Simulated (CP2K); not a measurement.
# O 1s spectrum of furfural

The O K edge of one free molecule of furfural (C₅H₄O₂), computed by linear-response time-dependent DFT in CP2K (PBE with 45 % exact exchange, aug-cc-pVDZ basis) at a relaxed geometry; the core level is corrected by the GW2X method. Each line is drawn as a Gaussian of 0.6 eV full width. Dashed lines mark the ionisation thresholds.

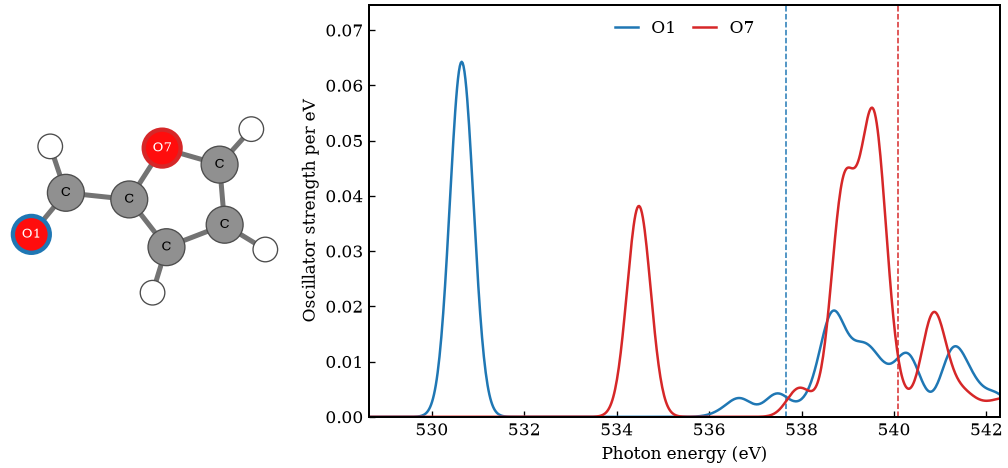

**Which O atom has its first maximum at the lowest photon energy?** O1 (bonded to C), at 530.6 eV.

**How far apart are the first maxima of O1 and O7?** 3.8 eV.

The level of O7 is the deepest: its ionisation energy, 540.1 eV, exceeds that of O1 by 2.4 eV. Vibrations and relativity are left out; lines and thresholds can be off by up to about 3 eV. Lines above the threshold stand for a continuum and depend on the basis set.

Cost of the run (CP2K, core-level spectrum, PBEh(45%), all-electron, C5H4O2, 11 atoms, basis aug-cc-pVDZ): 20 s of wall time on 4 threads of Arm Neoverse V1, shared host.
